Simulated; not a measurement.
Molecular dynamics, with input and output: SiH3SF3 (part 1 of 3)

System: SiH3SF3.
Method: RKS r2SCAN-D4/def2-SVP.

It belongs to a series of runs on one base structure; here: dynamics from the highest image of the converged band. Figures and captions count atoms from 1; the log counts them from 0 in places.

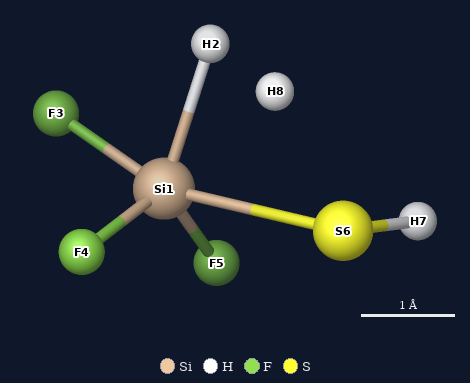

Figure 1. The starting structure (ball-and-stick view, seen at a tilt; atoms are numbered from 1 in the order of the input). Bond lengths as drawn: F–Si 1.61 to 1.63 Å, H–S 1.35 Å, H–Si 1.69 Å and S–Si 2.35 Å.

**Input file**
```yaml
crystal:
  periodic: [false, false, false]
  atoms:
    - { symbol: Si, position_ang: [-0.314156, -0.013805, -0.090103] }
    - { symbol: H, position_ang: [-0.02639, -0.041895, 1.576076] }
    - { symbol: F, position_ang: [1.293901, -0.257607, -0.123033] }
    - { symbol: F, position_ang: [-0.356057, 1.460571, -0.72919] }
    - { symbol: F, position_ang: [-0.741817, -1.338782, -0.903284] }
    - { symbol: S, position_ang: [-2.505609, 0.274253, 0.71755] }
    - { symbol: H, position_ang: [-2.721543, -1.056735, 0.844041] }
    - { symbol: H, position_ang: [-1.002427, 0.101199, 1.569043] }
basis:
  gaussian: { orbitals: def2-SVP }
hamiltonian:
  xc: r2scan
  dispersion: d4
md:
  timestep: 0.5
  n_steps: 200
  ensemble: nve
  temperature: 300.0
  initial_velocities: maxwell_boltzmann
  seed: 4927
```

Run as:
```bash
dft run input.yaml --threads 2 --pin off --max-ram 3072MiB --backend cpu --events-out ev --progress --plain --runs-dir out
```

**The program's output**
```
Engine: dft, x86_64-unknown-linux-gnu
Functional definition: r2SCAN
  parameter k0 = 0.174
  parameter k1 = 0.065
  parameter a1 = 4.9479
  exchange = r2scan_x(k0 = k0, k1 = k1, a1 = a1)
  correlation = r2scan_c
1019 factors; their error is unknown
mean field evaluation 1: about -26894.6940 eV, gradient 4.9e1 eV
mean field evaluation 2: about -26887.2235 eV, gradient 8.6e1 eV
mean field evaluation 4: about -26898.3756 eV, gradient 1.6e0 eV
mean field evaluation 8: about -26898.3831 eV, gradient 3.1e-2 eV
mean field evaluation 16: about -26898.3083 eV, gradient 1.0e-4 eV
mean field -26898.30826425 eV, -988.4945963832 hartree, gradient 2.0e-5 eV, S^2 0.000000; 0 other end points of the search recorded, 0 dependent functions left out
the calculation of the forces begins
reference -26898.30827173 eV, -988.4945966580 hartree; 30, 30 occupied and 63, 63 virtual orbitals, 1019 factors
md step     0: t =     0.00 fs  T =   300.0 K  F+E_penalty+E_count = -26898.34887798 eV  E_kin = 0.232668 eV  conserved = -26898.11620998 eV  (28 SCF iters)
these checks for a lower state are left out or cut short: starts, cluster_reference, orbital_swaps, neighbouring_geometries, increment
1019 factors; their error is unknown
mean field -26898.30525069 eV, -988.4944856367 hartree, gradient 1.2e-5 eV, S^2 0.000000; 0 other end points of the search recorded, 0 dependent functions left out
the calculation of the forces begins
reference -26898.30525819 eV, -988.4944859122 hartree; 30, 30 occupied and 63, 63 virtual orbitals, 1019 factors
md step     1: t =     0.50 fs  T =   296.2 K  F+E_penalty+E_count = -26898.34585516 eV  E_kin = 0.229693 eV  conserved = -26898.11616208 eV  (32 SCF iters)
[... from here on the SCF iterations and repeated set-up lines of each step are left out, up to the last step ...]
md step     2: t =     1.00 fs  T =   285.7 K  F+E_penalty+E_count = -26898.33765173 eV  E_kin = 0.221586 eV  conserved = -26898.11606609 eV  (32 SCF iters)
md step     3: t =     1.50 fs  T =   270.5 K  F+E_penalty+E_count = -26898.32574088 eV  E_kin = 0.209796 eV  conserved = -26898.11594463 eV  (31 SCF iters)
md step     4: t =     2.00 fs  T =   253.0 K  F+E_penalty+E_count = -26898.31201686 eV  E_kin = 0.196197 eV  conserved = -26898.11582032 eV  (32 SCF iters)
md step     5: t =     2.50 fs  T =   235.6 K  F+E_penalty+E_count = -26898.29843487 eV  E_kin = 0.182723 eV  conserved = -26898.11571228 eV  (32 SCF iters)
md step     6: t =     3.00 fs  T =   220.6 K  F+E_penalty+E_count = -26898.28669459 eV  E_kin = 0.171058 eV  conserved = -26898.11563674 eV  (31 SCF iters)
md step     7: t =     3.50 fs  T =   209.4 K  F+E_penalty+E_count = -26898.27798587 eV  E_kin = 0.162383 eV  conserved = -26898.11560317 eV  (32 SCF iters)
md step     8: t =     4.00 fs  T =   202.7 K  F+E_penalty+E_count = -26898.27282440 eV  E_kin = 0.157208 eV  conserved = -26898.11561668 eV  (31 SCF iters)
md step     9: t =     4.50 fs  T =   200.3 K  F+E_penalty+E_count = -26898.27098218 eV  E_kin = 0.155308 eV  conserved = -26898.11567422 eV  (31 SCF iters)
md step    10: t =     5.00 fs  T =   200.9 K  F+E_penalty+E_count = -26898.27154026 eV  E_kin = 0.155775 eV  conserved = -26898.11576486 eV  (32 SCF iters)
md step    11: t =     5.50 fs  T =   202.7 K  F+E_penalty+E_count = -26898.27306967 eV  E_kin = 0.157200 eV  conserved = -26898.11586964 eV  (32 SCF iters)
md step    12: t =     6.00 fs  T =   203.7 K  F+E_penalty+E_count = -26898.27393697 eV  E_kin = 0.157973 eV  conserved = -26898.11596362 eV  (32 SCF iters)
md step    13: t =     6.50 fs  T =   202.0 K  F+E_penalty+E_count = -26898.27270051 eV  E_kin = 0.156681 eV  conserved = -26898.11602000 eV  (31 SCF iters)
md step    14: t =     7.00 fs  T =   196.6 K  F+E_penalty+E_count = -26898.26852764 eV  E_kin = 0.152511 eV  conserved = -26898.11601713 eV  (31 SCF iters)
md step    15: t =     7.50 fs  T =   187.7 K  F+E_penalty+E_count = -26898.26152271 eV  E_kin = 0.145576 eV  conserved = -26898.11594704 eV  (32 SCF iters)
md step    16: t =     8.00 fs  T =   176.7 K  F+E_penalty+E_count = -26898.25283626 eV  E_kin = 0.137014 eV  conserved = -26898.11582199 eV  (32 SCF iters)
md step    17: t =     8.50 fs  T =   166.0 K  F+E_penalty+E_count = -26898.24445688 eV  E_kin = 0.128781 eV  conserved = -26898.11567577 eV  (30 SCF iters)
md step    18: t =     9.00 fs  T =   158.8 K  F+E_penalty+E_count = -26898.23868155 eV  E_kin = 0.123128 eV  conserved = -26898.11555388 eV  (32 SCF iters)
md step    19: t =     9.50 fs  T =   157.2 K  F+E_penalty+E_count = -26898.23741501 eV  E_kin = 0.121919 eV  conserved = -26898.11549575 eV  (32 SCF iters)
md step    20: t =    10.00 fs  T =   162.5 K  F+E_penalty+E_count = -26898.24156792 eV  E_kin = 0.126051 eV  conserved = -26898.11551709 eV  (31 SCF iters)
md step    21: t =    10.50 fs  T =   174.3 K  F+E_penalty+E_count = -26898.25081636 eV  E_kin = 0.135213 eV  conserved = -26898.11560298 eV  (31 SCF iters)
md step    22: t =    11.00 fs  T =   191.0 K  F+E_penalty+E_count = -26898.26382290 eV  E_kin = 0.148106 eV  conserved = -26898.11571711 eV  (32 SCF iters)
md step    23: t =    11.50 fs  T =   210.1 K  F+E_penalty+E_count = -26898.27879101 eV  E_kin = 0.162972 eV  conserved = -26898.11581911 eV  (32 SCF iters)
md step    24: t =    12.00 fs  T =   229.8 K  F+E_penalty+E_count = -26898.29408696 eV  E_kin = 0.178206 eV  conserved = -26898.11588141 eV  (32 SCF iters)
md step    25: t =    12.50 fs  T =   248.6 K  F+E_penalty+E_count = -26898.30867887 eV  E_kin = 0.192782 eV  conserved = -26898.11589657 eV  (32 SCF iters)
md step    26: t =    13.00 fs  T =   266.1 K  F+E_penalty+E_count = -26898.32227886 eV  E_kin = 0.206404 eV  conserved = -26898.11587455 eV  (30 SCF iters)
md step    27: t =    13.50 fs  T =   282.9 K  F+E_penalty+E_count = -26898.33521389 eV  E_kin = 0.219377 eV  conserved = -26898.11583681 eV  (30 SCF iters)
md step    28: t =    14.00 fs  T =   299.5 K  F+E_penalty+E_count = -26898.34811996 eV  E_kin = 0.232313 eV  conserved = -26898.11580688 eV  (31 SCF iters)
md step    29: t =    14.50 fs  T =   317.0 K  F+E_penalty+E_count = -26898.36161208 eV  E_kin = 0.245817 eV  conserved = -26898.11579476 eV  (30 SCF iters)
md step    30: t =    15.00 fs  T =   335.7 K  F+E_penalty+E_count = -26898.37614257 eV  E_kin = 0.260354 eV  conserved = -26898.11578825 eV  (30 SCF iters)
md step    31: t =    15.50 fs  T =   356.4 K  F+E_penalty+E_count = -26898.39215812 eV  E_kin = 0.276395 eV  conserved = -26898.11576288 eV  (31 SCF iters)
md step    32: t =    16.00 fs  T =   380.0 K  F+E_penalty+E_count = -26898.41043445 eV  E_kin = 0.294737 eV  conserved = -26898.11569740 eV  (30 SCF iters)
md step    33: t =    16.50 fs  T =   408.4 K  F+E_penalty+E_count = -26898.43232055 eV  E_kin = 0.316718 eV  conserved = -26898.11560305 eV  (31 SCF iters)
md step    34: t =    17.00 fs  T =   443.5 K  F+E_penalty+E_count = -26898.45950769 eV  E_kin = 0.343973 eV  conserved = -26898.11553461 eV  (30 SCF iters)
md step    35: t =    17.50 fs  T =   486.8 K  F+E_penalty+E_count = -26898.49314565 eV  E_kin = 0.377573 eV  conserved = -26898.11557265 eV  (29 SCF iters)
md step    36: t =    18.00 fs  T =   537.6 K  F+E_penalty+E_count = -26898.53266964 eV  E_kin = 0.416915 eV  conserved = -26898.11575499 eV  (30 SCF iters)
md step    37: t =    18.50 fs  T =   592.2 K  F+E_penalty+E_count = -26898.57529029 eV  E_kin = 0.459263 eV  conserved = -26898.11602769 eV  (29 SCF iters)
md step    38: t =    19.00 fs  T =   645.4 K  F+E_penalty+E_count = -26898.61684329 eV  E_kin = 0.500576 eV  conserved = -26898.11626717 eV  (29 SCF iters)
md step    39: t =    19.50 fs  T =   692.8 K  F+E_penalty+E_count = -26898.65366526 eV  E_kin = 0.537307 eV  conserved = -26898.11635851 eV  (30 SCF iters)
md step    40: t =    20.00 fs  T =   732.5 K  F+E_penalty+E_count = -26898.68434324 eV  E_kin = 0.568081 eV  conserved = -26898.11626248 eV  (30 SCF iters)
md step    41: t =    20.50 fs  T =   766.3 K  F+E_penalty+E_count = -26898.71034456 eV  E_kin = 0.594319 eV  conserved = -26898.11602571 eV  (30 SCF iters)
md step    42: t =    21.00 fs  T =   798.9 K  F+E_penalty+E_count = -26898.73532917 eV  E_kin = 0.619580 eV  conserved = -26898.11574921 eV  (31 SCF iters)
md step    43: t =    21.50 fs  T =   835.6 K  F+E_penalty+E_count = -26898.76359673 eV  E_kin = 0.648052 eV  conserved = -26898.11554458 eV  (30 SCF iters)
md step    44: t =    22.00 fs  T =   880.5 K  F+E_penalty+E_count = -26898.79834858 eV  E_kin = 0.682852 eV  conserved = -26898.11549701 eV  (31 SCF iters)
md step    45: t =    22.50 fs  T =   934.4 K  F+E_penalty+E_count = -26898.84035498 eV  E_kin = 0.724713 eV  conserved = -26898.11564176 eV  (30 SCF iters, 3 dispersion substeps)
md step    46: t =    23.00 fs  T =   994.7 K  F+E_penalty+E_count = -26898.88740745 eV  E_kin = 0.771457 eV  conserved = -26898.11595020 eV  (31 SCF iters, 3 dispersion substeps)
md step    47: t =    23.50 fs  T =  1055.4 K  F+E_penalty+E_count = -26898.93480766 eV  E_kin = 0.818488 eV  conserved = -26898.11632006 eV  (31 SCF iters, 3 dispersion substeps)
md step    48: t =    24.00 fs  T =  1109.4 K  F+E_penalty+E_count = -26898.97699235 eV  E_kin = 0.860401 eV  conserved = -26898.11659113 eV  (31 SCF iters, 3 dispersion substeps)
md step    49: t =    24.50 fs  T =  1152.0 K  F+E_penalty+E_count = -26899.01002624 eV  E_kin = 0.893423 eV  conserved = -26898.11660364 eV  (31 SCF iters, 3 dispersion substeps)
md step    50: t =    25.00 fs  T =  1183.2 K  F+E_penalty+E_count = -26899.03396150 eV  E_kin = 0.917647 eV  conserved = -26898.11631413 eV  (31 SCF iters, 3 dispersion substeps)
md step    51: t =    25.50 fs  T =  1208.7 K  F+E_penalty+E_count = -26899.05333149 eV  E_kin = 0.937441 eV  conserved = -26898.11589068 eV  (31 SCF iters, 3 dispersion substeps)
md step    52: t =    26.00 fs  T =  1236.4 K  F+E_penalty+E_count = -26899.07451909 eV  E_kin = 0.958884 eV  conserved = -26898.11563521 eV  (30 SCF iters, 3 dispersion substeps)
md step    53: t =    26.50 fs  T =  1270.8 K  F+E_penalty+E_count = -26899.10129848 eV  E_kin = 0.985580 eV  conserved = -26898.11571888 eV  (31 SCF iters, 3 dispersion substeps)
md step    54: t =    27.00 fs  T =  1310.5 K  F+E_penalty+E_count = -26899.13239429 eV  E_kin = 1.016387 eV  conserved = -26898.11600686 eV  (31 SCF iters, 3 dispersion substeps)
md step    55: t =    27.50 fs  T =  1350.3 K  F+E_penalty+E_count = -26899.16344742 eV  E_kin = 1.047232 eV  conserved = -26898.11621543 eV  (30 SCF iters, 3 dispersion substeps)
md step    56: t =    28.00 fs  T =  1386.1 K  F+E_penalty+E_count = -26899.19119170 eV  E_kin = 1.075006 eV  conserved = -26898.11618550 eV  (29 SCF iters, 3 dispersion substeps)
md step    57: t =    28.50 fs  T =  1418.3 K  F+E_penalty+E_count = -26899.21592044 eV  E_kin = 1.099954 eV  conserved = -26898.11596683 eV  (31 SCF iters, 3 dispersion substeps)
md step    58: t =    29.00 fs  T =  1450.8 K  F+E_penalty+E_count = -26899.24087402 eV  E_kin = 1.125160 eV  conserved = -26898.11571374 eV  (31 SCF iters, 3 dispersion substeps)
md step    59: t =    29.50 fs  T =  1488.4 K  F+E_penalty+E_count = -26899.26992088 eV  E_kin = 1.154353 eV  conserved = -26898.11556747 eV  (31 SCF iters, 3 dispersion substeps)
md step    60: t =    30.00 fs  T =  1534.0 K  F+E_penalty+E_count = -26899.30532107 eV  E_kin = 1.189715 eV  conserved = -26898.11560600 eV  (31 SCF iters, 3 dispersion substeps)
md step    61: t =    30.50 fs  T =  1586.8 K  F+E_penalty+E_count = -26899.34646762 eV  E_kin = 1.230633 eV  conserved = -26898.11583488 eV  (31 SCF iters, 3 dispersion substeps)
md step    62: t =    31.00 fs  T =  1642.2 K  F+E_penalty+E_count = -26899.38979997 eV  E_kin = 1.273619 eV  conserved = -26898.11618082 eV  (30 SCF iters, 3 dispersion substeps)
md step    63: t =    31.50 fs  T =  1693.6 K  F+E_penalty+E_count = -26899.42995933 eV  E_kin = 1.313459 eV  conserved = -26898.11650016 eV  (30 SCF iters, 3 dispersion substeps)
md step    64: t =    32.00 fs  T =  1734.9 K  F+E_penalty+E_count = -26899.46211135 eV  E_kin = 1.345519 eV  conserved = -26898.11659220 eV  (30 SCF iters, 3 dispersion substeps)
md step    65: t =    32.50 fs  T =  1764.7 K  F+E_penalty+E_count = -26899.48497507 eV  E_kin = 1.368648 eV  conserved = -26898.11632664 eV  (30 SCF iters, 3 dispersion substeps)
md step    66: t =    33.00 fs  T =  1788.2 K  F+E_penalty+E_count = -26899.50267082 eV  E_kin = 1.386863 eV  conserved = -26898.11580763 eV  (31 SCF iters, 3 dispersion substeps)
md step    67: t =    33.50 fs  T =  1815.0 K  F+E_penalty+E_count = -26899.52304307 eV  E_kin = 1.407676 eV  conserved = -26898.11536741 eV  (30 SCF iters, 3 dispersion substeps)
md step    68: t =    34.00 fs  T =  1853.1 K  F+E_penalty+E_count = -26899.55255229 eV  E_kin = 1.437187 eV  conserved = -26898.11536530 eV  (29 SCF iters, 3 dispersion substeps)
md step    69: t =    34.50 fs  T =  1902.6 K  F+E_penalty+E_count = -26899.59134959 eV  E_kin = 1.475592 eV  conserved = -26898.11575795 eV  (29 SCF iters, 3 dispersion substeps)
md step    70: t =    35.00 fs  T =  1956.6 K  F+E_penalty+E_count = -26899.63365373 eV  E_kin = 1.517424 eV  conserved = -26898.11622979 eV  (30 SCF iters, 3 dispersion substeps)
md step    71: t =    35.50 fs  T =  2006.3 K  F+E_penalty+E_count = -26899.67248431 eV  E_kin = 1.556015 eV  conserved = -26898.11646891 eV  (31 SCF iters, 3 dispersion substeps)
md step    72: t =    36.00 fs  T =  2047.3 K  F+E_penalty+E_count = -26899.70419893 eV  E_kin = 1.587780 eV  conserved = -26898.11641918 eV  (30 SCF iters, 3 dispersion substeps)
md step    73: t =    36.50 fs  T =  2080.2 K  F+E_penalty+E_count = -26899.72955275 eV  E_kin = 1.613353 eV  conserved = -26898.11619947 eV  (30 SCF iters, 3 dispersion substeps)
md step    74: t =    37.00 fs  T =  2109.4 K  F+E_penalty+E_count = -26899.75195767 eV  E_kin = 1.635989 eV  conserved = -26898.11596857 eV  (31 SCF iters, 3 dispersion substeps)
md step    75: t =    37.50 fs  T =  2139.3 K  F+E_penalty+E_count = -26899.77501283 eV  E_kin = 1.659168 eV  conserved = -26898.11584483 eV  (30 SCF iters, 3 dispersion substeps)
md step    76: t =    38.00 fs  T =  2172.3 K  F+E_penalty+E_count = -26899.80063085 eV  E_kin = 1.684753 eV  conserved = -26898.11587760 eV  (28 SCF iters, 3 dispersion substeps)
md step    77: t =    38.50 fs  T =  2207.6 K  F+E_penalty+E_count = -26899.82821300 eV  E_kin = 1.712164 eV  conserved = -26898.11604898 eV  (31 SCF iters, 3 dispersion substeps)
md step    78: t =    39.00 fs  T =  2241.8 K  F+E_penalty+E_count = -26899.85494947 eV  E_kin = 1.738683 eV  conserved = -26898.11626695 eV  (29 SCF iters, 3 dispersion substeps)
md step    79: t =    39.50 fs  T =  2270.6 K  F+E_penalty+E_count = -26899.87733842 eV  E_kin = 1.760969 eV  conserved = -26898.11636961 eV  (29 SCF iters, 3 dispersion substeps)
md step    80: t =    40.00 fs  T =  2291.9 K  F+E_penalty+E_count = -26899.89369622 eV  E_kin = 1.777484 eV  conserved = -26898.11621262 eV  (29 SCF iters, 3 dispersion substeps)
md step    81: t =    40.50 fs  T =  2308.6 K  F+E_penalty+E_count = -26899.90627050 eV  E_kin = 1.790449 eV  conserved = -26898.11582168 eV  (29 SCF iters, 3 dispersion substeps)
md step    82: t =    41.00 fs  T =  2327.7 K  F+E_penalty+E_count = -26899.92071928 eV  E_kin = 1.805253 eV  conserved = -26898.11546672 eV  (30 SCF iters, 3 dispersion substeps)
md step    83: t =    41.50 fs  T =  2355.2 K  F+E_penalty+E_count = -26899.94208369 eV  E_kin = 1.826606 eV  conserved = -26898.11547753 eV  (31 SCF iters, 3 dispersion substeps)
md step    84: t =    42.00 fs  T =  2390.8 K  F+E_penalty+E_count = -26899.97011749 eV  E_kin = 1.854230 eV  conserved = -26898.11588773 eV  (31 SCF iters, 3 dispersion substeps)
md step    85: t =    42.50 fs  T =  2427.2 K  F+E_penalty+E_count = -26899.99883315 eV  E_kin = 1.882442 eV  conserved = -26898.11639139 eV  (29 SCF iters, 3 dispersion substeps)
md step    86: t =    43.00 fs  T =  2455.3 K  F+E_penalty+E_count = -26900.02089358 eV  E_kin = 1.904239 eV  conserved = -26898.11665493 eV  (30 SCF iters, 3 dispersion substeps)
md step    87: t =    43.50 fs  T =  2470.4 K  F+E_penalty+E_count = -26900.03250418 eV  E_kin = 1.915921 eV  conserved = -26898.11658301 eV  (29 SCF iters, 3 dispersion substeps)
md step    88: t =    44.00 fs  T =  2473.9 K  F+E_penalty+E_count = -26900.03497862 eV  E_kin = 1.918690 eV  conserved = -26898.11628860 eV  (29 SCF iters, 3 dispersion substeps)
md step    89: t =    44.50 fs  T =  2472.0 K  F+E_penalty+E_count = -26900.03312299 eV  E_kin = 1.917181 eV  conserved = -26898.11594220 eV  (30 SCF iters, 3 dispersion substeps)
md step    90: t =    45.00 fs  T =  2471.6 K  F+E_penalty+E_count = -26900.03255425 eV  E_kin = 1.916871 eV  conserved = -26898.11568299 eV  (28 SCF iters, 3 dispersion substeps)
md step    91: t =    45.50 fs  T =  2478.0 K  F+E_penalty+E_count = -26900.03744719 eV  E_kin = 1.921852 eV  conserved = -26898.11559510 eV  (29 SCF iters, 3 dispersion substeps)
md step    92: t =    46.00 fs  T =  2493.0 K  F+E_penalty+E_count = -26900.04917520 eV  E_kin = 1.933475 eV  conserved = -26898.11570038 eV  (29 SCF iters, 3 dispersion substeps)
md step    93: t =    46.50 fs  T =  2514.4 K  F+E_penalty+E_count = -26900.06597884 eV  E_kin = 1.950035 eV  conserved = -26898.11594366 eV  (29 SCF iters, 3 dispersion substeps)
md step    94: t =    47.00 fs  T =  2537.2 K  F+E_penalty+E_count = -26900.08389729 eV  E_kin = 1.967713 eV  conserved = -26898.11618381 eV  (29 SCF iters, 3 dispersion substeps)
md step    95: t =    47.50 fs  T =  2556.6 K  F+E_penalty+E_count = -26900.09903706 eV  E_kin = 1.982800 eV  conserved = -26898.11623751 eV  (29 SCF iters, 3 dispersion substeps)
md step    96: t =    48.00 fs  T =  2571.4 K  F+E_penalty+E_count = -26900.11030266 eV  E_kin = 1.994267 eV  conserved = -26898.11603614 eV  (28 SCF iters, 3 dispersion substeps)
md step    97: t =    48.50 fs  T =  2584.7 K  F+E_penalty+E_count = -26900.12035330 eV  E_kin = 2.004607 eV  conserved = -26898.11574629 eV  (28 SCF iters, 3 dispersion substeps)
md step    98: t =    49.00 fs  T =  2601.2 K  F+E_penalty+E_count = -26900.13309432 eV  E_kin = 2.017414 eV  conserved = -26898.11568056 eV  (29 SCF iters, 3 dispersion substeps)
md step    99: t =    49.50 fs  T =  2621.8 K  F+E_penalty+E_count = -26900.14929060 eV  E_kin = 2.033337 eV  conserved = -26898.11595375 eV  (29 SCF iters, 3 dispersion substeps)
md step   100: t =    50.00 fs  T =  2641.5 K  F+E_penalty+E_count = -26900.16496205 eV  E_kin = 2.048619 eV  conserved = -26898.11634323 eV  (29 SCF iters, 3 dispersion substeps)
md step   101: t =    50.50 fs  T =  2653.6 K  F+E_penalty+E_count = -26900.17456690 eV  E_kin = 2.058041 eV  conserved = -26898.11652580 eV  (29 SCF iters, 3 dispersion substeps)
md step   102: t =    51.00 fs  T =  2655.2 K  F+E_penalty+E_count = -26900.17564867 eV  E_kin = 2.059266 eV  conserved = -26898.11638265 eV  (28 SCF iters, 3 dispersion substeps)
md step   103: t =    51.50 fs  T =  2649.2 K  F+E_penalty+E_count = -26900.17066108 eV  E_kin = 2.054633 eV  conserved = -26898.11602765 eV  (28 SCF iters, 3 dispersion substeps)
md step   104: t =    52.00 fs  T =  2642.8 K  F+E_penalty+E_count = -26900.16533096 eV  E_kin = 2.049671 eV  conserved = -26898.11566006 eV  (29 SCF iters, 3 dispersion substeps)
md step   105: t =    52.50 fs  T =  2643.4 K  F+E_penalty+E_count = -26900.16559391 eV  E_kin = 2.050153 eV  conserved = -26898.11544113 eV  (29 SCF iters, 3 dispersion substeps)
```

Run time: the r2SCAN-D4/def2-SVP dynamics run behind this (8 atoms in its input) took 8.3 min of wall time on 2 threads of Intel Xeon Platinum 8259CL (Skylake/Cascade Lake), with a peak memory of 0.18 GiB. The host was shared with other jobs. The program was a development build.
